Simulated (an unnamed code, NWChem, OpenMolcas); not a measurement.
# C3H7B (SMILES C=CBC): methods side by side

C3H7B: 11 atoms, total charge 0, spin state singlet. As SMILES, `C=CBC`. The shape is that of a PBE0-D4/def2-TZVP optimisation. This is one conformer, not always the lowest.

```xyz
11

C    -1.8112    0.3968    0.9701
C    -0.9428   -0.1247    0.0976
B     0.5568    0.2396    0.1486
C     1.5870   -0.3689   -0.8530
H    -2.8717    0.1584    0.9648
H    -1.4758    1.0927    1.7343
H    -1.3311   -0.8188   -0.6485
H     0.8945    1.0176    1.0018
H     1.2799   -0.1443   -1.8829
H     2.6181   -0.0407   -0.7222
H     1.5617   -1.4648   -0.7902
```

Each level gives the energy change with the C4–H9 bond stretched from 1.098 to 1.263 Å (eV). The values are calculated.

```csv
level,kind,program,value (eV)
SVWN5/6-31G* (spherical functions) (restricted),LDA,unnamed code,0.27
revPBE/6-31G* (spherical functions) (restricted),GGA,OpenMolcas,0.26
r2SCAN/6-31G* (spherical functions) (restricted),meta-GGA,OpenMolcas,0.30
M06-2X/6-31G* (spherical functions) (restricted),hybrid meta-GGA,NWChem,0.33
B3LYP/6-31G* (Cartesian functions) (restricted),global hybrid,NWChem,0.31
HSE06/6-31G* (spherical functions) (restricted),range-separated hybrid,unnamed code,0.32
wB97X/6-31G* (spherical functions) (restricted),range-separated hybrid,unnamed code,0.33
RPA@PBE/6-31G* (spherical functions) (restricted),RPA,unnamed code,0.28
MP2/6-31G* (spherical functions) (restricted),perturbation theory,unnamed code,0.34
CCSD/6-31G* (spherical functions) (restricted),coupled cluster or CI,unnamed code,0.31
```

The first shape isn't each level's own minimum. The values span 0.26 to 0.34 eV.

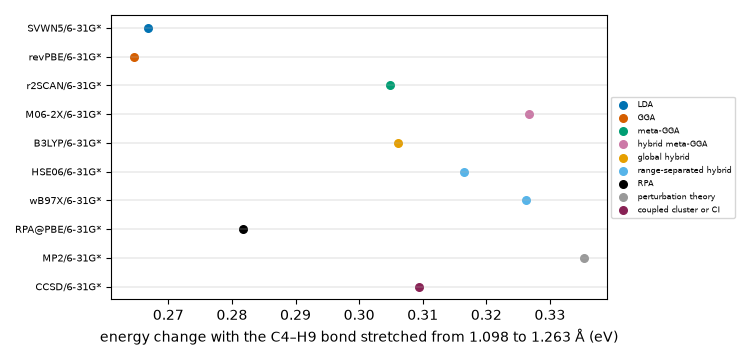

The values of the table, level by level.

Wall-clock times with 11 atoms in the input: unnamed code (12 runs), 2 to 20 s each. They ran on one thread of various Arm Neoverse and Intel Xeon processors. Each time covers all that its run computed. The hosts were shared, and the unnamed code was a development build.
